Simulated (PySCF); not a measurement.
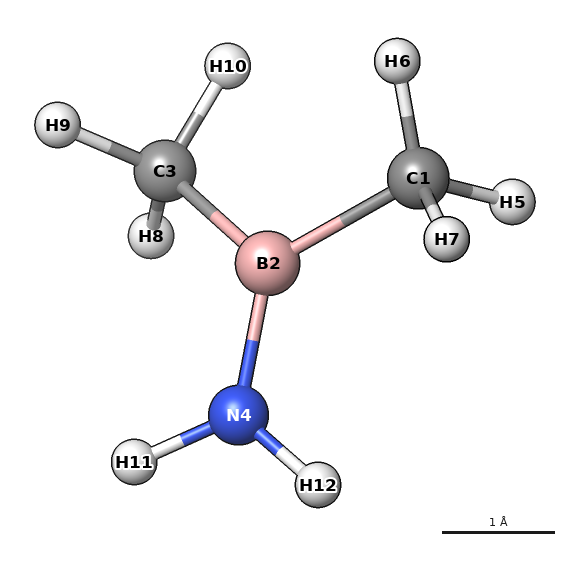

Orthographic view with a scale bar. Geometry: a frame of a GFN2-xTB molecular-dynamics simulation, not a minimum.

Write Cartesian coordinates in Å in the frame of the picture: x to the right, y up, z towards the viewer, origin at the mean of the atomic positions.

```xyz
12
C2H8BN
C    1.26   0.57   0.68
B   -0.09  -0.19   0.18
C   -1.01   0.63  -0.82
N   -0.35  -1.55   0.16
H    2.10   0.36   0.05
H    1.07   1.62   0.79
H    1.51   0.02   1.61
H   -1.13   0.05  -1.77
H   -1.97   1.05  -0.41
H   -0.45   1.57  -1.00
H   -1.29  -1.97  -0.02
H    0.36  -2.17   0.56
```

The PBE0/pcSseg-1 NMR shielding run behind this (12 atoms in its input) needed 14 s of wall time on one thread (processor not recorded).
